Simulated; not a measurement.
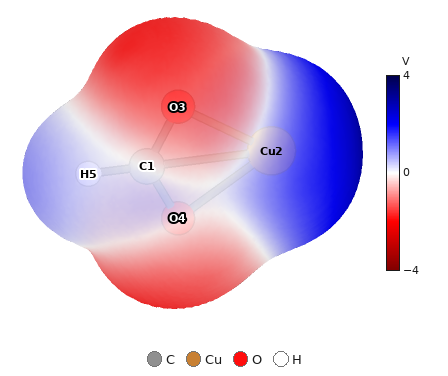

*CHCuO2. The electrostatic potential painted on the density surface at 0.002 e/bohr³, seen at a tilt; red is negative and blue positive.*

Geometry: B3LYP-D3(BJ)/def2-SVP.

Computed with isolated molecule in a Gaussian basis; Kohn-Sham density functional theory, functional PBE0.

Input

```
crystal:
  periodic: [false, false, false]
  atoms:
    - {symbol: C, position_ang: [-0.273999, 0.320089, -0.524519]}
    - {symbol: Cu, position_ang: [1.577989, 0.249846, -1.991069]}
    - {symbol: O, position_ang: [0.877126, 0.231708, -0.020436]}
    - {symbol: O, position_ang: [-0.497271, 0.373907, -1.763197]}
    - {symbol: H, position_ang: [-1.146783, 0.352470, 0.166382]}
basis:
  gaussian:
    orbitals: def2-TZVPD
hamiltonian:
  xc: {name: PBE0}
output: {forces: true, orbitals: {seedname: orbitals}}
```

Command:

```sh
dft run input.yaml --threads 1 --pin off --max-ram 2610MiB --events-out events.jsonl --progress --plain --runs-dir runs
```

> Describe the electrostatic potential map.

The most negative region (about −1.7 V) lies over O3 and O4, the most positive (about +3.3 V) over Cu2.

> How polar is the molecule by this calculation?

Its dipole moment is 3.20 D.

The run behind this (5 atoms in its input) took 9 s of wall time on one thread of Arm Neoverse V2. The host was shared, so the time is rough. The program was a development build.
